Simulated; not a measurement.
# Ionisation potential and electron affinity of AlN (honeycomb monolayer)

Wanted: ionisation potential and electron affinity of AlN (honeycomb monolayer) from density functionals and G0W0.

Main program and level: unnamed code; density functionals and G0W0, plane waves, PAW, Coulomb interaction cut off across the vacuum.

## Step 1: Set-up

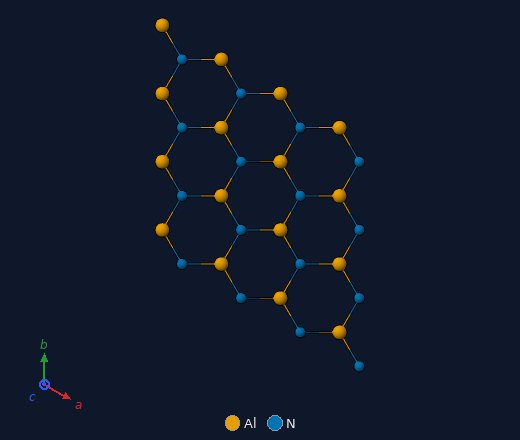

Start, viewed from above; aluminium orange, nitrogen blue. 4×4×1 cells are drawn.

The cell holds 2 atoms: 1 Al and 1 N. Cell: a = 3.110 Å, b = 3.110 Å, c = 23.200 Å, α = 90.0°, β = 90.0°, γ = 120.0°. Vacuum lies along c.

The structure was relaxed with PBEsol-D3(BJ). The runs that relaxed it are not among those shown. The Coulomb interaction is cut off across the vacuum.

## Step 2: PBEsol, 9×9×1 mesh

Levels along a band path, at the cheap level, show where the edges lie and whether the meshes to come will hold them.

This step: DFT, PBEsol, plane waves, PAW; PAW set soft_1.

input.yaml reads:

```yaml
crystal:
  lattice:
    - [3.1095289585, 0.0, 0.0]
    - [-1.5547644792, 2.6929310718, 0.0]
    - [0.0, 0.0, 23.2]
  atoms:
    - { symbol: Al, position: [0.3333333333, 0.6666666667, 0.5] }
    - { symbol: "N", position: [0.6666666667, 0.3333333333, 0.5] }
  periodic: [true, true, false]
kpoints:
  mp_grid: { grid: [9, 9, 1] }
  band_path:
    path:
      - [0, 0, 0]
      - [0.5, 0, 0]
      - [0.3333333333333, 0.3333333333333, 0]
      - [0, 0, 0]
    npoints: 10
hamiltonian:
  xc: pbesol
  pseudopotentials: { kind: paw, paw: { folder: soft_1 }, xc_functional: pbe }
scf:
  occupations: { method: fermi_dirac, width: 0.02 }
  n_extra_bands: 4
output:
  eigenvalues: true
  write_density: true
  write_potential: true
  elf: true
  volumetric_format: npy
```

Started as:

```
dft run input.yaml --threads 8 --pin off --max-ram 17510MiB --backend cpu --events-out ev --progress --plain --runs-dir out
```

Numbers of over 12 decimals in the logs are rounded to 6 here.

The program printed:

```text
scf.n_extra_bands = 4 over 4 filled bands (N_el = 8.0): the run solves 8 bands
Engine: dft, aarch64-unknown-linux-gnu
Pseudopotentials: kind: paw
Pseudopotential: Al, paw, valence charge 3, recommended cutoff 420 eV (normal), soft_1/Al.paw
Pseudopotential: N, paw, valence charge 5, recommended cutoff 420 eV (normal), soft_1/N.paw
Functional definition: PBEsol
  exchange = pbesol_x
  correlation = pbesol_c
Crystal: 2 atoms, lattice volume = 194.271 Å³
Basis set: ecut = 420 eV, 3761 PW (Γ)
Bands: 8, of which v1, the nominal top of the filled ones, is band 4 counted from 1 (3 counted from 0)
Symmetry: 12 space group operations
Space group: P-6m2 (ITA 187), of the structure as read, at distance tolerance 5.8e-5 Å
k-points: 12 of 81 (time reversal used)
Non-local potential: Al, projectors of the file, l = 0: 2, l = 1: 2, l = 2: 1
Non-local potential: N, projectors of the file, l = 0: 2, l = 1: 2, l = 2: 1
PAW form: soft (Blöchl's): semilocal exchange-correlation on the pseudo side does not see the compensation charge
PAW frozen core: Al, regenerated for the run's functional, and the local potential with it (the file was generated under x = pbe(κ = 0.804, μ = 0.219515), c = pbe(β = 0.066725))
PAW frozen core: N, regenerated for the run's functional, and the local potential with it (the file was generated under x = pbe(κ = 0.804, μ = 0.219515), c = pbe(β = 0.066725))
PAW one-centre angular grid: Al, 110 points (default); XC on 64 Gauss nodes
PAW one-centre angular grid: N, 110 points (default); XC on 64 Gauss nodes
Initial density: superposition of atomic densities (neutral atoms: chi_scale 0, normalization atom)
Initial wavefunctions: pseudopotential atomic-orbital guess
Functional: x = pbesol(κ = 0.804, μ = 0.123457), c = pbesol(β = 0.046)
SCF iter   1: F=—  HF=-908.533042 eV  |F-HF|=—  |Δ(HF+E_count)|=         —  Δρ=6.66e-2  dr2=1.21e1  ethr=3.10e-3  ⟨swp⟩=10.7  Hψ=1251  notcnv=0
preconditioner: auto → none  [insulator: Δε(μ)=6.087 eV  Ē_g=15.243 eV  σ=0.020 eV  W_gap=1.00  n_scr=10 (ndim 8)  ℏωp=7.5 eV  f_vac=0.744  D(μ)=0.00/eV (n_scr^D=0)  ε∞_Penn≈1.2]
SCF iter   2: F=—  HF=-905.676149 eV  |F-HF|=—  |Δ(HF+E_count)|=    2.86e0  Δρ=4.66e-2  dr2=3.23e0  ethr=3.10e-3  ⟨swp⟩=5.0  Hψ=439  notcnv=0
SCF iter   3: F=—  HF=-904.814217 eV  |F-HF|=—  |Δ(HF+E_count)|=   8.62e-1  Δρ=1.04e-2  dr2=1.55e-1  ethr=3.10e-3  ⟨swp⟩=3.3  Hψ=314  notcnv=0
SCF iter   4: F=—  HF=-904.772629 eV  |F-HF|=—  |Δ(HF+E_count)|=   4.16e-2  Δρ=2.48e-3  dr2=2.07e-2  ethr=1.93e-3  ⟨swp⟩=4.7  Hψ=280  notcnv=0
SCF iter   5: F=—  HF=-904.766659 eV  |F-HF|=—  |Δ(HF+E_count)|=   5.97e-3  Δρ=8.95e-4  dr2=2.69e-3  ethr=2.59e-4  ⟨swp⟩=3.4  Hψ=234  notcnv=0
SCF iter   6: F=—  HF=-904.765884 eV  |F-HF|=—  |Δ(HF+E_count)|=   7.75e-4  Δρ=8.73e-5  dr2=1.17e-5  ethr=3.36e-5  ⟨swp⟩=4.1  Hψ=216  notcnv=0
SCF iter   7: F=—  HF=-904.765881 eV  |F-HF|=—  |Δ(HF+E_count)|=   3.41e-6  Δρ=4.21e-5  dr2=4.96e-6  ethr=1.46e-7  ⟨swp⟩=3.2  Hψ=181  notcnv=0
SCF iter   8: F=-904.765879 eV  HF=-904.765879 eV  |F-HF|=3.19e-9  |Δ(HF+E_count)|=   1.23e-6  Δρ=1.50e-6  dr2=7.40e-9  ethr=1.25e-9  ⟨swp⟩=5.7  Hψ=792  notcnv=0
SCF 1 converged in 8 iterations: F = -904.765879 eV  dr2 = 7.40e-9
[...]
NSCF: frozen V_eff on 31 k-points
WARN: The output density's exchange-correlation potential varies sharply where the density is thin. Do not read a vacuum level from v_tot or v_xc, or from such a field of the output density. On a cell that repeats whose density bears no net charge and no dipole along the vacuum's axis use v_es (v_loc + v_h of the components); under efield.dipole_correction with no amplitude use v_es + v_field, which holds any externa [...]
SCF converged after 8 iterations
Free energy (F): -904.765879 eV
Harris-Foulkes:  -904.765879 eV  (|F-HF|=3.19e-9)
Internal energy: -904.765879 eV  (E = F + TS)
E sigma→0 (E₀):  -904.765879 eV
Fermi energy:    -3.914756 eV
--- Per-component energies (eV) ---
  E_band       = -81.066770
  E_kinetic    = 153.027156
  E_local      = -3835.035439  (includes V_loc(G=0)·N_el)
  E_nonlocal   = 45.562270
  E_hartree    = 1841.862114
  E_xc         = -96.239936
  E_vxc        = -104.085465  (∫ρ·V_xc dr)
  E_paw        = -580.515707  (= ΣΔE_a)
  E_vpaw       = -24.263921  (= ΣTr[D̂ρ^β])
  E_aug_tail   = 0.000850  (compensation charges beyond the density's cutoff)
  E_ewald      = 1566.525575
  E_core_change = 0.047238  (= ΣΔE_core)
  E_smearing   = -0.000000  (= −TS)
  E_closure    = -0.000000  (closes the sum)
  Σ components = -904.765879   (vs F -904.765879, Δ=0.00e0)
--- Band table (eV; the first three rows and the last of 12) ---
  k-point 0: bands = ["-19.0815", "-7.7204", "-6.1062", "-6.1062", "-2.4254", "-0.3917 (-0.3990°)", "0.1947", "0.7033"]
  k-point 1: bands = ["-18.9464", "-7.5498", "-6.7548", "-6.2040", "-1.9874", "-0.1932 (-0.1986°)", "0.4799", "0.9187"]
  k-point 2: bands = ["-18.5747", "-8.0730", "-7.0669", "-6.4368", "-1.0715", "0.2874 (0.2862°)", "1.2708", "1.5223"]
  k-point 11: bands = ["-17.4474", "-9.2447", "-9.0762", "-5.4180", "0.6531", "2.7722", "2.8607", "3.7446"]
  ° read free of the cell's end (the report's vacuum.weakly_bound_levels)
```

The job ended after 1.2 s (8 threads of Arm Neoverse V1, shared host; peak memory 0.47 GiB).

Reading the cycles: dr2 is the Hartree energy of the density residual (eV), the measure of convergence; HF is the Harris–Foulkes estimate of the energy, which meets the free energy F at convergence.

Numbers from this step:

```
filled bands                    : 4
gap                             : 2.993 eV
valence top at                  : K
conduction bottom at            : Γ
least direct gap                : 3.681 eV
cell height                     : 23.2 Å
thickness between outer atoms   : 0 Å
ionisation potential (top face) : 5.418 eV
electron affinity (top face)    : 2.425 eV
```

The gap is indirect, with the least direct gap 0.69 eV higher.

Table of planar mean of the electrostatic potential energy by height above the sheet's middle:

```
height above the sheet's middle (Å)  planar mean of the electrostatic potential energy (eV)
                                 -4                                                 -5.2e-4
                                 -3                                                -0.00949
                                 -2                                                  -0.169
                                 -1                                                   -2.90
                                  0                                                   -14.2
                                  1                                                   -2.90
                                  2                                                  -0.169
                                  3                                                -0.00949
                                  4                                                 -5.2e-4
```

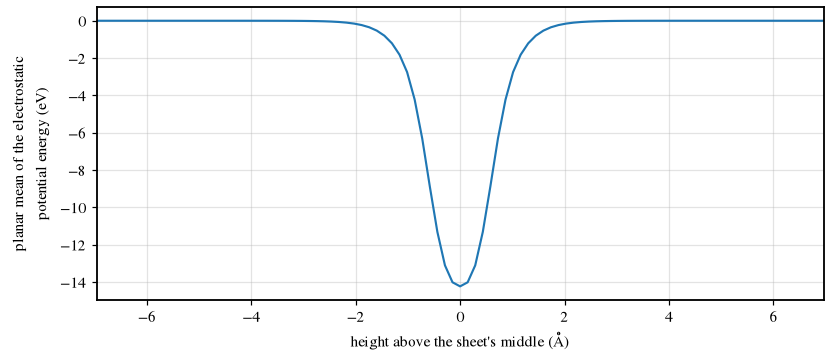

Planar mean of the electrostatic potential energy, plotted against height above the sheet's middle.

## Step 3: HSE06, 6×6×1 mesh

The screened hybrid is the usual rung above semilocal functionals: a quarter of exact exchange, cut off beyond a few ångström.

This step: DFT, HSE06, plane waves, PAW; PAW set soft_1.

input.yaml, the sections that differ from step 2:

```yaml
kpoints:
  mp_grid: { grid: [6, 6, 1] }
  band_path:
    path: [[0.0, 0.0, 0.0], [0.5, 0.0, 0.0], [0.3333333333, 0.3333333333, 0.0]]
    npoints: 1
hamiltonian:
  xc: hse06
  pseudopotentials: { kind: paw, paw: { folder: soft_1 } }
scf:
  occupations: { method: fixed }
  n_extra_bands: 4
# crystal, output: as in step 2
```

The program printed:

```text
[...]
davidson cushion auto → on  (no smearing: the cushion is to keep the highest requested band from converging to the state above it; pin scf.eigensolver.cushion to override)
Crystal: 2 atoms, lattice volume = 194.271 Å³
Basis set: ecut = 420 eV, 3761 PW (Γ)
Bands: 8, of which v1, the nominal top of the filled ones, is band 4 counted from 1 (3 counted from 0)
Symmetry: 12 space group operations
[...]
k-points: 7 of 36 (time reversal used)
[...]
SCF iter   1: F=—  HF=-927.174300 eV  |F-HF|=—  |Δ(HF+E_count)|=         —  Δρ=6.97e-2  dr2=1.30e1  ethr=1.00e-1  ⟨swp⟩=6.3  Hψ=236  notcnv=0
[...]
SCF iter   6: F=-923.228965 eV  HF=-923.229004 eV  |F-HF|=3.83e-5  |Δ(HF+E_count)|=   2.52e-3  Δρ=2.20e-4  dr2=4.79e-5  ethr=9.06e-5  ⟨swp⟩=4.0  Hψ=179  notcnv=0
SCF 1 stopped early in 6 iterations: F = -923.228965 eV  dr2 = 4.79e-5
[...]
SCF iter   2: F=-923.600390 eV  HF=-923.600390 eV  |F-HF|=3.87e-9  |Δ(HF+E_count)|=   4.74e-8  Δρ=2.24e-6  dr2=1.63e-8  ethr=3.44e-10  ⟨swp⟩=6.0  Hψ=261  notcnv=0  defer=2
SCF 3 converged in 2 iterations: F = -923.600390 eV  dr2 = 1.63e-8
hybrid outer 2: dexx = +8.431e-8 eV, tail = 3.76e-8 eV, Δε = 3.61e-3 eV (about 3.68e-4 eV left of the loop's levels)
NSCF: frozen V_eff on 3 k-points
[...]
hybrid SCF converged: 2 outer / 8 inner (+6 warm-up), last move |dexx| = 8.43e-8 eV, tail = 3.76e-8 eV
Stability not checked: this state was not tested for a lower state beside it, because the functional holds exact exchange (a hybrid, or Hartree-Fock), whose exchange loop this test does not read (fock_operator; see scf.lower_state_search)
Free energy (F): -923.600390 eV
Frozen-core exchange: fock
[...]
Internal energy: -923.600390 eV  (E = F + TS)
E sigma→0 (E₀):  -923.600390 eV
Fermi energy:    -6.060072 eV
[...]
--- Band table (eV; the first three rows and the last of 7) ---
[...]
the weakly bound empty levels are not read free of the cell's end (exact_exchange)
```

Elapsed: 8.8 s, on 8 threads; peak memory 0.86 GiB; 53 s of CPU time.

This step gave:

```
gap                             : 4.063 eV
valence top at                  : K
conduction bottom at            : Γ
least direct gap                : 4.858 eV
cell height                     : 23.2 Å
thickness between outer atoms   : 0 Å
ionisation potential (top face) : 6.060 eV
electron affinity (top face)    : 1.997 eV
exact-exchange fraction         : 0.25
```

The gap stands +1.07 eV against PBEsol.

## Step 4: G0W0@PBEsol, 119 bands, 6×6×1 mesh

Now the one-shot GW correction: screening in the RPA, then the self-energy of the levels asked for. This step takes PAW set soft_1 files.

This step: G0W0 on PBEsol, plane waves, PAW; PAW set soft_1.

input.yaml reads:

```yaml
crystal:
  lattice:
    - [3.1095289585, 0.0, 0.0]
    - [-1.5547644792, 2.6929310718, 0.0]
    - [0.0, 0.0, 23.2]
  atoms:
    - { symbol: Al, position: [0.3333333333, 0.6666666667, 0.5] }
    - { symbol: "N", position: [0.6666666667, 0.3333333333, 0.5] }
  periodic: [true, true, false]
kpoints:
  mp_grid: { grid: [6, 6, 1] }
hamiltonian:
  xc: pbesol
  pseudopotentials: { kind: paw, paw: { folder: soft_1 }, xc_functional: pbe }
scf:
  occupations: { method: fixed }
gw:
  n_empty_bands: 115
  ecut_chi: 41
  qp_bands: [v2, c2]
  qp_kpoints: band_edges
  screening: { model: contour_deformation }
```

The program printed:

```text
[...]
Crystal: 2 atoms, lattice volume = 194.271 Å³
Basis set: ecut = 420 eV, 3761 PW (Γ)
Bands: 8, of which v1, the nominal top of the filled ones, is band 4 counted from 1 (3 counted from 0)
Symmetry: 12 space group operations
[...]
k-points: 7 of 36 (time reversal used)
[...]
1     6      0.0330    -2.3133    -1.2738    -4.3421  0.8891     0.7949     0.7880  root
[...]
6     3     -9.0747   -20.3523     3.9209   -15.1012  0.7381   -10.4621   -10.4049  root
     6     4     -5.4168   -19.5313     2.8476   -15.5872  0.7767    -6.5352    -6.5134  root
     6     5      0.6536    -3.9536    -3.1744    -8.5061  0.8175     2.0673     2.0316  root
     6     6      2.7731    -5.2222    -3.5781   -10.3007  0.7696     4.3618     4.2736  root
[key lines of the parts left out:]
SCF converged after 8 iterations
Free energy (F): -904.765119 eV
Fermi energy:    -5.416839 eV
```

Elapsed: 6.1 s, on 8 threads; peak memory 1 GiB.

This step gave:

```yaml
bands_summed: 119
plane_waves_in_the_screening_matrix: 127
g0w0_gap_on_the_mesh: 5.142 eV
k_of_the_valence_top: 0.3333, 0.3333, 0
k_of_the_conduction_bottom: 0, 0, 0
starting_gap_on_the_mesh: 2.992 eV
least_direct_g0w0_gap_on_the_computed_points: 5.712 eV
```

The gap on the mesh goes from 2.99 eV to 5.14 eV, a correction of +2.15 eV. Between the two edge states, bare exchange in place of the xc potential would open the gap by 7.30 eV, and correlation takes back 5.15 eV.

## Step 5: G0W0@PBEsol, 290 bands, 6×6×1 mesh

Bands and screening cutoff are moved together, since each hides the error of the other.

input.yaml: that of step 4 with these lines changed.

```diff
@@ -16,5 +16,6 @@
   occupations: { method: fixed }
+  convergence: { dr2_threshold: 1.0e-10 }
 gw:
-  n_empty_bands: 115
-  ecut_chi: 41
+  n_empty_bands: 286
+  ecut_chi: 75.0
   qp_bands: [v2, c2]
```

The program printed:

```text
[...]
Crystal: 2 atoms, lattice volume = 194.271 Å³
Basis set: ecut = 420 eV, 3761 PW (Γ)
Bands: 8, of which v1, the nominal top of the filled ones, is band 4 counted from 1 (3 counted from 0)
Symmetry: 12 space group operations
[...]
k-points: 7 of 36 (time reversal used)
[...]
1     6      0.0328    -2.3125    -1.3397    -4.3410  0.8881     0.7271     0.7216  root
[...]
6     3     -9.0750   -20.3524     3.7107   -15.1012  0.7373   -10.6940   -10.6155  root
     6     4     -5.4168   -19.5313     2.6030   -15.5873  0.7691    -6.7912    -6.7579  root
     6     5      0.6535    -3.9536    -3.2974    -8.5062  0.8161     1.9369     1.9087  root
     6     6      2.7730    -5.2223    -3.7289   -10.3009  0.7669     4.1898     4.1227  root
[key lines of the parts left out:]
SCF converged after 10 iterations
Free energy (F): -904.765119 eV
Fermi energy:    -5.416814 eV
```

Wall time 27 s (8 threads); peak memory 2.7 GiB; 3.4 min of CPU time.

This step gave:

```
bands summed                                 : 290
plane waves in the screening matrix          : 273
G0W0 gap on the mesh                         : 5.378 eV
k of the valence top                         : 0.3333, 0.3333, 0
k of the conduction bottom                   : 0, 0, 0
starting gap on the mesh                     : 2.992 eV
least direct G0W0 gap on the computed points : 5.987 eV
```

Against the run with 6×6×1 mesh, 115 empty bands, screening to 41 eV, PAW set soft_1 files, the gap moves by +0.24 eV.

## Step 6: Edges on one scale

Energies in eV below the vacuum level of the top face. Times are wall times on 8 threads of Arm Neoverse V1, shared host, good to a factor of about two.

| level | mesh | ionisation potential | electron affinity | difference | time |
| --- | --- | --- | --- | --- | --- |
| PBEsol | 9×9×1 | 5.42 | 2.43 | 2.99 | 1.2 s |
| HSE06 | 6×6×1 | 6.06 | 2.00 | 4.06 | 8.8 s |
| G0W0@PBEsol, 119 bands | 6×6×1 | 6.51 | 1.37 | 5.14 | 6.1 s |
| G0W0@PBEsol, 290 bands | 6×6×1 | 6.76 | 1.38 | 5.38 | 27 s |

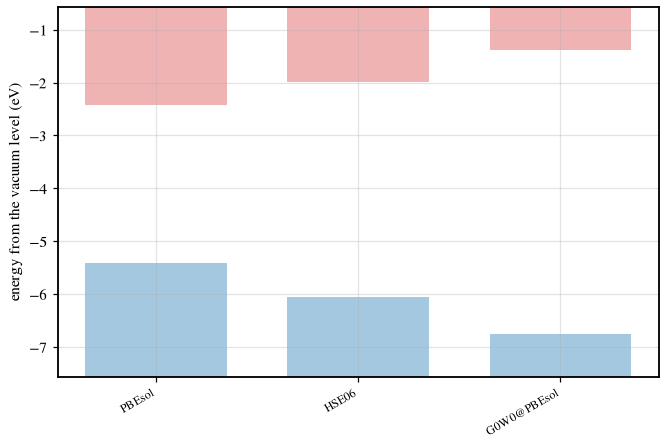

Valence (lower) and conduction (upper) bands against the vacuum level.

## Step 7: Summary of results

- PBEsol: IP 5.42 eV, EA 2.43 eV
- HSE06: IP 6.06 eV, EA 2.00 eV
- G0W0@PBEsol, 290 bands (short of the band limit): IP 6.76 eV, EA 1.38 eV
- estimated G0W0 limit: IP 6.93 eV, EA 1.39 eV
- known limits: not at the basis limit; coarse mesh for a sheet

In words: From 119 to 290 bands the ionisation potential grows by +0.24 eV while the gap changes by +0.24 eV. A line in one over the bands estimates limits of 6.93 eV and 1.39 eV. Against PBEsol, G0W0 at that limit moves the valence edge by −1.51 eV and the conduction edge by +1.04 eV. Absolute G0W0 levels, the valence edge above all, usually converge more slowly with bands than the gap, and all values hold for this one mesh. The mesh in the plane is coarse for a sheet; gap and any exciton binding can still move on denser ones.

[Paths, hosts, dates, memory and timing lines, banners, echoed tables and standing remarks are left out of the program output.]

[Logs are printed without paths, hosts, clocks, repeated set-up lines and the standing remarks that a program may print on its own settings, such as how far it seeks lower states.]

[Runs of the session that timed out or met a known fault of the program may be left out.]

[Cells called generated may have been cut or substituted from an entry of the Crystallography Open Database or the Materials Project.]

[Hosts, paths, dates, database ids (printed as entryN), source tags and the programs' standing remarks are cut or masked in the printed files.]
